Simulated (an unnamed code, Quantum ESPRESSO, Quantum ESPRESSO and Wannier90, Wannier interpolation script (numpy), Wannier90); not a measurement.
## honeycomb GaAs sheet capped with I on both sides: spin Hall conductivity from Wannier functions

Aim: the intrinsic spin Hall conductivity of honeycomb GaAs sheet capped with I on both sides and its change with filling.

Program: Quantum ESPRESSO and Wannier90. Level of theory: PBE, plane waves, spinors with spin–orbit coupling; Wannier interpolation. Results are calculated unless marked as measured.

### Step 1. The starting structure

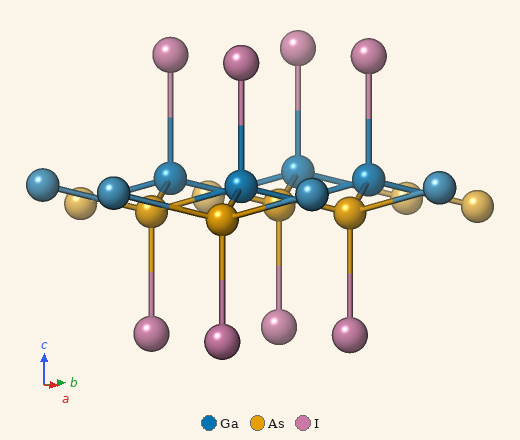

Start, viewed from the side, with the c axis up; gallium blue, arsenic orange, iodine pink. 2×2×1 cells are drawn. Some periodic images of atoms are drawn too.

The cell holds 4 atoms: 1 Ga, 1 As and 2 I. Cell: a = 4.245 Å, b = 4.245 Å, c = 18.790 Å, α = 90.0°, β = 90.0°, γ = 120.0°. own sheet built from covalent radii, 13 A of vacuum; start for a relaxation. Vacuum lies along c.

 

### Step 2. Coarse relaxation

The built sheet is only a guess, so atoms and in-plane cell are relaxed first, cheaply: no spin–orbit coupling and a coarse mesh. The height of the cell is held.

File input.yaml:

```yaml
crystal:
  lattice:
    - [4.244949, 0.0, 0.0]
    - [-2.122474, 3.676234, 0.0]
    - [0.0, 0.0, 18.79]
  atoms:
    - { symbol: Ga, position: [0.33333333, 0.66666667, 0.51556679] }
    - { symbol: As, position: [0.66666667, 0.33333333, 0.48363491] }
    - { symbol: I, position: [0.33333333, 0.66666667, 0.65447046] }
    - { symbol: I, position: [0.66666667, 0.33333333, 0.34632783] }
kpoints:
  mp_grid: { grid: [5, 5, 1] }
scf:
  occupations: { method: fermi_dirac, width: 0.05 }
  max_iter: 100
  lower_state_search: "off"
hamiltonian:
  xc: pbe
  pseudopotentials: { kind: paw, paw: { folder: soft_1 } }
relax:
  adjacent_minimum: "off"
  f_tol: 0.05
  max_steps: 40
  cell: { fix: [c, alpha, beta] }
```

Command:

```
$ dft run input.yaml --threads 4 --pin off --max-ram 10240MiB --backend cpu --events-out ev --progress --plain --runs-dir out
```

Numbers of over 12 decimals in the logs are rounded to 6 here.

The log of the run:

```text
Engine: dft, aarch64-unknown-linux-gnu
Pseudopotentials: kind: paw
Pseudopotential: Ga, paw, valence charge 13, recommended cutoff 420 eV (normal), soft_1/Ga.paw
Pseudopotential: As, paw, valence charge 15, recommended cutoff 420 eV (normal), soft_1/As.paw
Pseudopotential: I, paw, valence charge 17, recommended cutoff 420 eV (normal), soft_1/I.paw
Functional definition: PBE
[...]
cell:  # Å, volume = 300.0942 Å³
    - [4.294377, -2.9203641017645625e-7, 0]
    - [-2.147188, 3.719039, 0]
    - [0, 0, 18.79]
  atoms:
    - { symbol: Ga, position: [0.333333, 0.666667, 0.518878] }
    - { symbol: As, position: [0.666667, 0.333333, 0.481924] }
    - { symbol: I, position: [0.333333, 0.666667, 0.654098] }
    - { symbol: I, position: [0.666667, 0.333333, 0.345100] }
[key lines of the parts left out:]
SCF converged after 7 iterations
Free energy (F): -23666.135335 eV
Fermi energy:    -0.270974 eV
P = ⅓ Tr σ = 0.0133 GPa (0.133 kbar)
```

The job ended after 7.1 s (4 threads of Arm Neoverse V2, shared host; peak memory 0.6 GiB; 25 s of CPU time).

Step by step:

```csv
step,energy less that of the first step (eV),largest force component (eV/Å),pressure (GPa),volume (Å³)
1,0.0000,0.7777,0.19,293.23
2,-0.0377,0.1575,-0.01,295.97
3,-0.0420,0.1065,0.10,299.36
4,-0.0429,0.0117,0.01,300.09
5*,-0.0432,0.0119,0.01,300.09
```

Relaxation steps marked * repeat the geometry before them on a plane-wave basis chosen anew for their cell, so energy and pressure can jump there.

The run keeps the 6 symmetry operations that it works with, so distortions that break them were not tested.

```csv
cell as run,before,after,change
a (Å),4.245,4.294,+1.2 %
b (Å),4.245,4.294,+1.2 %
```

The atoms that moved most (Å, along periodic axes as changes of fractional coordinates times the final cell, across vacuum about the mean position):

```csv
atom,dx,dy,dz,length
Ga1,0.000,0.000,0.062,0.062
As2,0.000,0.000,-0.032,0.032
I4,0.000,0.000,-0.023,0.023
I3,0.000,0.000,-0.007,0.007
```

The relaxed structure:

```cif
data_structure
_symmetry_space_group_name_H-M 'P 1'
_symmetry_Int_Tables_number 1
_cell_length_a 4.2944
_cell_length_b 4.2944
_cell_length_c 18.7900
_cell_angle_alpha 90.000
_cell_angle_beta 90.000
_cell_angle_gamma 120.000
_cell_volume 300.09
loop_
_atom_site_label
_atom_site_type_symbol
_atom_site_fract_x
_atom_site_fract_y
_atom_site_fract_z
_atom_site_occupancy
Ga1 Ga 0.33333 0.66667 0.51888 1
As2 As 0.66667 0.33333 0.48192 1
I3 I 0.33333 0.66667 0.65410 1
I4 I 0.66667 0.33333 0.34510 1
```

### Step 3. Relaxation

A finer mesh and a tighter force limit carry the relaxation on; a new start also renews the basis for the changed cell.

input.yaml, the sections that differ from step 2:

```yaml
crystal:
  lattice:
    - [4.2943765257, -2.92e-07, 0.0]
    - [-2.1471880099, 3.7190393107, 0.0]
    - [0.0, 0.0, 18.79]
  atoms:
    - { symbol: Ga, position: [0.3333333333, 0.6666666667, 0.5188777852] }
    - { symbol: As, position: [0.6666666667, 0.3333333333, 0.4819237149] }
    - { symbol: I, position: [0.3333333333, 0.6666666667, 0.6540981728] }
    - { symbol: I, position: [0.6666666667, 0.3333333333, 0.3451003171] }
kpoints:
  mp_grid: { grid: [7, 7, 1] }
relax:
  adjacent_minimum: "off"
  f_tol: 0.01
  max_steps: 60
  cell: { fix: [c, alpha, beta] }
# scf, hamiltonian: as in step 2
```

The log of the run:

```text
[...]
Crystal: 4 atoms, lattice volume = 300.094 Å³
Basis set: ecut = 420 eV, 5853 PW (Γ), exchange–correlation on 60×60×256 points (8 copies of the dense FFT grid, shifted against one another)
Bands: 38, of which v1, the nominal top of the filled ones, is band 31 counted from 1 (30 counted from 0)
Symmetry: 6 space group operations
[...]
k-points: 8 of 49 (time reversal used)
[...]
--- Relaxed structure (5 steps of the walk, 5 accepted, 1 SCFs on fresh bases) ---
[...]
cell:  # Å, volume = 298.7591 Å³
    - [4.284813, -2.913903969789547e-7, 0]
    - [-2.142406, 3.710757, 0]
    - [0, 0, 18.79]
  atoms:
    - { symbol: Ga, position: [0.333333, 0.666667, 0.519509] }
    - { symbol: As, position: [0.666667, 0.333333, 0.481474] }
    - { symbol: I, position: [0.333333, 0.666667, 0.654339] }
    - { symbol: I, position: [0.666667, 0.333333, 0.344678] }
[key lines of the parts left out:]
SCF converged after 7 iterations
Free energy (F): -23666.149486 eV
Fermi energy:    -0.205805 eV
P = ⅓ Tr σ = -0.0049 GPa (-0.049 kbar)
```

Wall time 12 s (4 threads); peak memory 0.64 GiB.

Step by step:

```csv
step,energy less that of the first step (eV),largest force component (eV/Å),pressure (GPa),volume (Å³)
1,0.0000,0.1055,-0.03,300.09
2,-0.0002,0.0565,-0.06,298.45
3,-0.0010,0.0341,0.00,298.93
4,-0.0010,0.0247,0.00,298.89
5,-0.0011,0.0035,0.00,298.76
6*,-0.0010,0.0035,0.00,298.76
```

Relaxation steps marked * repeat the geometry before them on a plane-wave basis chosen anew for their cell, so energy and pressure can jump there.

Forces are held to the 6 operations that the run works with; a distortion that breaks them can't arise in this run.

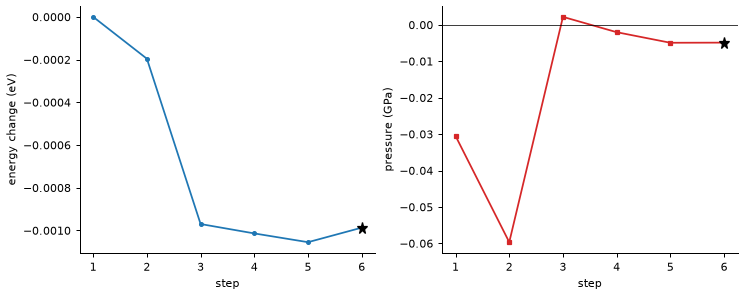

Energy and pressure along the relaxation. Stars mark steps on a basis chosen anew.

```csv
cell as run,before,after,change
a (Å),4.294,4.285,-0.2 %
b (Å),4.294,4.285,-0.2 %
```

The atoms that moved most (Å, along periodic axes as changes of fractional coordinates times the final cell, across vacuum about the mean position):

```csv
atom,dx,dy,dz,length
Ga1,0.000,0.000,0.012,0.012
As2,0.000,0.000,-0.008,0.008
I4,0.000,0.000,-0.008,0.008
```

Final coordinates:

```xyz
4
Lattice="4.2848 0.0000 0.0000 -2.1424 3.7108 0.0000 0.0000 0.0000 18.7900" Properties=species:S:1:pos:R:3
Ga    0.0000    2.4738    9.7616
As    2.1424    1.2369    9.0469
I     0.0000    2.4738   12.2950
I     2.1424    1.2369    6.4765
```

The relaxations use PAW potentials, the runs below norm-conserving ones.

### Step 4. The state with spin–orbit coupling

Without spin–orbit coupling the spin Hall conductivity of a non-magnetic crystal vanishes, so the run uses two-component states. It also sets the energy scale for the windows of the Wannier step.

File scf.in:

```
&control
  calculation = 'scf', prefix = 'w', outdir = './tmp', pseudo_dir = './pseudo'
/
&system
  ibrav = 0, nat = 4, ntyp = 3
  ecutwfc = 57
  occupations = 'smearing', smearing = 'fd', degauss = 0.003675
  nbnd = 55
  noncolin = .true., lspinorb = .true.
/
&electrons
  conv_thr = 1e-09, mixing_beta = 0.4, mixing_mode = 'TF', electron_maxstep = 100
/
CELL_PARAMETERS angstrom
 4.28481326 -0.00000029 -0.00000000
 -2.14240638 3.71075728 0.00000000
 -0.00000000 0.00000000 18.79000000
ATOMIC_SPECIES
 Ga 1.0 Ga.upf
 As 1.0 As.upf
 I 1.0 I.upf
ATOMIC_POSITIONS crystal
 Ga 0.33333333 0.66666667 0.51950895
 As 0.66666667 0.33333333 0.48147375
 I 0.33333333 0.66666667 0.65433948
 I 0.66666667 0.33333333 0.34467782
K_POINTS automatic
 6 6 1 0 0 0
```

Command:

```
$ OMP_NUM_THREADS=1 mpirun -n 4 pw.x -nk 4 -in scf.in > scf.out
```

The log of the run:

```text
[excerpt: banner, timings and solver notes left out]
Program PWSCF v.7.5 starts
     bravais-lattice index     =            0
     lattice parameter (alat)  =       8.0971  a.u.
     unit-cell volume          =    2016.1267 (a.u.)^3
     number of atoms/cell      =            4
     number of atomic types    =            3
     number of electrons       =        42.00
     number of Kohn-Sham states=           55
     kinetic-energy cutoff     =      57.0000  Ry
     charge density cutoff     =     228.0000  Ry
     scf convergence threshold =      1.0E-09
     mixing beta               =       0.4000
     number of iterations used =            8  TF        mixing
     Exchange-correlation= PBE
                           (   1   4   3   4   0   0   0)
     Non magnetic calculation with spin-orbit
     celldm(1)=   8.097124  celldm(2)=   0.000000  celldm(3)=   0.000000
     celldm(4)=   0.000000  celldm(5)=   0.000000  celldm(6)=   0.000000
     crystal axes: (cart. coord. in units of alat)
               a(1) = (   1.000000  -0.000000  -0.000000 )
               a(2) = (  -0.500000   0.866025   0.000000 )
               a(3) = (  -0.000000   0.000000   4.385255 )
     reciprocal axes: (cart. coord. in units 2 pi/alat)
               b(1) = (  1.000000  0.577350  0.000000 )
               b(2) = (  0.000000  1.154701  0.000000 )
               b(3) = (  0.000000  0.000000  0.228037 )
     PseudoPot. # 1 for Ga read from file:
     ./pseudo/Ga.upf
     Pseudo is Norm-conserving + core correction, Zval = 13.0
     Generated using ONCVPSP code by D. R. Hamann
     PseudoPot. # 2 for As read from file:
     ./pseudo/As.upf
     Pseudo is Norm-conserving + core correction, Zval = 15.0
     Generated using ONCVPSP code by D. R. Hamann
     PseudoPot. # 3 for I  read from file:
     ./pseudo/I.upf
     Pseudo is Norm-conserving + core correction, Zval =  7.0
     Generated using ONCVPSP code by D. R. Hamann
     atomic species   valence    mass     pseudopotential
     Ga               13.00     1.00000     Ga( 1.00)
     As               15.00     1.00000     As( 1.00)
     I                 7.00     1.00000     I ( 1.00)
      6 Sym. Ops. (no inversion) found
   Cartesian axes
     site n.     atom                  positions (alat units)
         1        Ga     tau(   1) = (   0.0000000   0.5773503   2.2781794  )
[... cut ...]
   -36.6114 -36.6114 -15.9849 -15.9708 -15.9607 -15.9511 -15.5529 -15.5275
   -15.5051 -15.4982 -15.4784 -15.4762 -13.6060 -13.6045 -12.5421 -12.5418
   -11.1438 -11.1435  -6.2943  -6.2789  -4.4921  -4.4276  -3.6778  -3.5379
    -3.3041  -3.1378  -2.4548  -2.3897  -2.2761  -2.1570  -1.5850  -1.5176
    -1.1446  -1.0909   0.9262   1.0166   1.5776   1.6981   3.0008   3.0494
     3.8290   3.8386   4.7647   4.7931   4.9264   4.9622   5.3865
          k = 0.1667 0.4811 0.0000 ( 14656 PWs)   bands (ev):
   -37.4836 -37.4835 -37.3660 -37.3659 -36.7651 -36.7651 -36.7084 -36.7084
   -36.6095 -36.6095 -15.9828 -15.9720 -15.9655 -15.9461 -15.5547 -15.5280
   -15.5055 -15.4979 -15.4802 -15.4770 -13.4453 -13.4437 -12.4018 -12.4015
   -10.8688 -10.8685  -6.9319  -6.9038  -4.5859  -4.5562  -4.1028  -3.9535
    -3.6640  -3.4260  -2.8449  -2.7990  -2.6217  -2.5110  -1.9408  -1.9185
    -1.4987  -1.4503   1.0681   1.1317   1.8447   1.9369   3.2164   3.2437
     4.4856   4.4940   5.0893   5.1079   5.6810   5.7270   6.0909
          k = 0.3333 0.5774 0.0000 ( 14688 PWs)   bands (ev):
   -37.4907 -37.4907 -37.3717 -37.3716 -36.7708 -36.7708 -36.7175 -36.7174
   -36.6133 -36.6132 -15.9841 -15.9779 -15.9703 -15.9433 -15.5623 -15.5275
   -15.5088 -15.5001 -15.4829 -15.4809 -13.3919 -13.3899 -12.3539 -12.3536
   -10.7593 -10.7589  -7.0820  -7.0369  -4.6083  -4.4815  -4.4654  -4.4136
    -3.6886  -3.4836  -2.8885  -2.7518  -2.7210  -2.4144  -2.2417  -2.1332
    -1.9906  -1.9231   1.2009   1.2495   2.5770   2.6833   4.0167   4.0249
     4.2807   4.3687   4.8866   4.9838   5.9732   6.0196   6.3640
     the Fermi energy is    -0.4805 ev
!    total energy              =    -416.50217538 Ry
     estimated scf accuracy    <          7.0E-10 Ry
     smearing contrib. (-TS)   =      -0.00013462 Ry
     internal energy E=F+TS    =    -416.50204075 Ry
     The total energy is F=E-TS. E is the sum of the following terms:
     one-electron contribution =   -1309.36163830 Ry
     hartree contribution      =     666.45986583 Ry
     xc contribution           =    -104.94595938 Ry
     ewald contribution        =     331.34569110 Ry
     convergence has been achieved in  32 iterations
     XML data file, charge density, pseudopotentials, collected wavefunctions
     Called by init_run:
     Called by electrons:
     Called by c_bands:
     Called by *egterg:
     Called by h_psi:
     General routines
     Parallel routines
=------------------------------------------------------------------------------=
   JOB DONE.
=------------------------------------------------------------------------------=
=------------------------------------------------------------------------------=
   JOB DONE.
=------------------------------------------------------------------------------=
```

This step gave:

```
Fermi energy : -0.4805 eV
```

The run, held to time reversal, converged; its Fermi energy lies at -0.48 eV on this program's zero.

### Step 5. States along a path

A path that lies mostly off the mesh serves as the test of the interpolation.

File bands.in:

```
&control
  calculation = 'bands', prefix = 'w', outdir = './tmp', pseudo_dir = './pseudo', verbosity = 'low'
/
&system
  ibrav = 0, nat = 4, ntyp = 3
  ecutwfc = 57
  occupations = 'smearing', smearing = 'fd', degauss = 0.003675
  nbnd = 55
  noncolin = .true., lspinorb = .true.
/
&electrons
  conv_thr = 1e-09, mixing_beta = 0.4, mixing_mode = 'TF', electron_maxstep = 100, diago_full_acc = .true.
/
CELL_PARAMETERS angstrom
 4.28481326 -0.00000029 -0.00000000
 -2.14240638 3.71075728 0.00000000
 -0.00000000 0.00000000 18.79000000
ATOMIC_SPECIES
 Ga 1.0 Ga.upf
 As 1.0 As.upf
 I 1.0 I.upf
ATOMIC_POSITIONS crystal
 Ga 0.33333333 0.66666667 0.51950895
 As 0.66666667 0.33333333 0.48147375
 I 0.33333333 0.66666667 0.65433948
 I 0.66666667 0.33333333 0.34467782
K_POINTS crystal_b
4
 0.00000000 0.00000000 0.00000000 10
 0.50000000 0.00000000 -0.00000000 10
 0.33333333 0.33333333 -0.00000000 10
 0.00000000 0.00000000 0.00000000 10
```

Command:

```
$ OMP_NUM_THREADS=1 mpirun -n 4 pw.x -nk 4 -in bands.in > bands.out
```

The log of the run:

```text
[excerpt: banner, timings and solver notes left out]
[banner, memory and clock lines left out]
     bravais-lattice index     =            0
     lattice parameter (alat)  =       8.0971  a.u.
     unit-cell volume          =    2016.1267 (a.u.)^3
     number of atoms/cell      =            4
     number of atomic types    =            3
     number of electrons       =        42.00
     number of Kohn-Sham states=           55
     kinetic-energy cutoff     =      57.0000  Ry
     charge density cutoff     =     228.0000  Ry
     Exchange-correlation= PBE
[...]
-37.4855 -37.4855 -37.3829 -37.3829 -36.7680 -36.7680 -36.7134 -36.7134
   -36.6326 -36.6326 -15.9789 -15.9789 -15.9619 -15.9619 -15.5399 -15.5399
   -15.5080 -15.5080 -15.4763 -15.4763 -13.8587 -13.8587 -12.7542 -12.7542
   -11.4787 -11.4787  -5.8361  -5.8361  -3.6053  -3.6053  -2.6243  -2.6243
    -2.2726  -2.2726  -1.6741  -1.6741  -0.9970  -0.9970  -0.8990  -0.8990
    -0.8116  -0.8116  -0.3534  -0.3534   0.8211   0.8211   3.1498   3.1498
     3.2945   3.2945   3.6592   3.6592   3.9751   3.9751   4.6682
     XML data file, pseudopotentials, collected wavefunctions
```

### Step 6. Non-self-consistent run

This interface needs every point of a uniform mesh, without symmetry, and many empty states for the outer window.

File nscf.in:

```
&control
  calculation = 'nscf', prefix = 'w', outdir = './tmp', pseudo_dir = './pseudo', verbosity = 'low'
/
&system
  ibrav = 0, nat = 4, ntyp = 3
  ecutwfc = 57
  occupations = 'smearing', smearing = 'fd', degauss = 0.003675
  nbnd = 127
  noncolin = .true., lspinorb = .true.
  nosym = .true., noinv = .true.
/
&electrons
  conv_thr = 1e-09, mixing_beta = 0.4, mixing_mode = 'TF', electron_maxstep = 100, diago_full_acc = .true.
/
CELL_PARAMETERS angstrom
 4.28481326 -0.00000029 -0.00000000
 -2.14240638 3.71075728 0.00000000
 -0.00000000 0.00000000 18.79000000
ATOMIC_SPECIES
 Ga 1.0 Ga.upf
 As 1.0 As.upf
 I 1.0 I.upf
ATOMIC_POSITIONS crystal
 Ga 0.33333333 0.66666667 0.51950895
 As 0.66666667 0.33333333 0.48147375
 I 0.33333333 0.66666667 0.65433948
 I 0.66666667 0.33333333 0.34467782
K_POINTS crystal
16
 0.0000000000 0.0000000000 0.0000000000 0.06250000
 0.0000000000 0.2500000000 0.0000000000 0.06250000
 0.0000000000 0.5000000000 0.0000000000 0.06250000
 ... (the rest of the uniform mesh)
```

Command:

```
$ OMP_NUM_THREADS=1 mpirun -n 4 pw.x -nk 4 -in nscf.in > nscf.out
```

The log of the run:

```text
[excerpt: banner, timings and solver notes left out]
[banner, memory and clock lines left out]
     bravais-lattice index     =            0
     lattice parameter (alat)  =       8.0971  a.u.
     unit-cell volume          =    2016.1267 (a.u.)^3
     number of atoms/cell      =            4
     number of atomic types    =            3
     number of electrons       =        42.00
     number of Kohn-Sham states=          127
     kinetic-energy cutoff     =      57.0000  Ry
     charge density cutoff     =     228.0000  Ry
[...]
10.8861  10.8953  11.3803  11.4001  11.5854  11.6006  12.2809  12.2889
    12.5706  12.5915  12.8939  12.9391  12.9764  13.0126  13.4553  13.4904
    13.5792  13.5997  13.7464  13.8068  13.8973  13.9365  14.5161  14.5222
    14.7032  14.7106  14.8191  14.8263  15.1834  15.1928  15.2097  15.2228
    15.6059  15.6350  15.7641  15.7835  16.0081  16.0169  16.6674
     the Fermi energy is    -0.5490 ev
     (compare with:    -0.4805 eV, computed in scf)
     XML data file, pseudopotentials, collected wavefunctions
```

### Step 7. Overlaps, projections and spin matrices

Overlaps between neighbouring points give spreads and the position operator; the spin matrices serve the spin current.

File pw2wan.in:

```
&inputpp
  outdir = './tmp', prefix = 'w', seedname = 'w'
  write_mmn = .true., write_amn = .true., write_spn = .true., spn_formatted = .true.
/
```

Command:

```
$ OMP_NUM_THREADS=1 mpirun -n 4 pw2wannier90.x -in pw2wan.in > pw2wannier90.out
```

The log of the run:

```text
[excerpt: banner, timings and solver notes left out]
[banner, memory and clock lines left out]
     Reading nscf_save data
     ./tmp/w.save/
     IMPORTANT: XC functional enforced from input :
     Exchange-correlation= PBE
                           (   1   4   3   4   0   0   0)
     Any further DFT definition will be discarded
     Please, verify this is what you really want
     Reading collected, re-writing distributed wavefunctions
      Spin CASE ( non-collinear )
  Wannier mode is: standalone
  -----------------
  *** Reading nnkp
  -----------------
[...]
-0.000005    0.577353    2.278184  1  1  1    1.000000
[... cut ...]
  *** Compute  A projections
  Number of local k points =       16
  AMN calculated
  ---------------
  *** Compute  M
  ---------------
  Number of local k points =       16
  MMN calculated
  ------------------
  *** Compute  Spin
  ------------------
  Number of local k points =       16
  SPIN calculated
  *** Orbital terms are not computed
  *** SHC terms are not computed
  ----------------
  *** Write bands
  ----------------
  *** Plot info is not printed
  *** Parity info is not printed
  ------------
  *** Stop pp
  ------------
     Internal routines:
     Internal routines:
```

[end of part 1 of 3]

[Logs and program files are shortened in this print: banners, set-up blocks, solver, clock and traceback lines can be left out without a mark of their own.]

[Logs are printed without paths, hosts, clocks, repeated set-up lines and the standing remarks that a program may print on its own settings, such as how far it seeks lower states.]

[Hosts, paths, dates, database ids (printed as entryN), source tags and the programs' standing remarks are cut or masked in the printed files.]

[Where a cell is said to come from a database of computed structures, the database is the Materials Project.]

[Lattice constants of own cells that a recipe calls measured were typed without a cited source.]
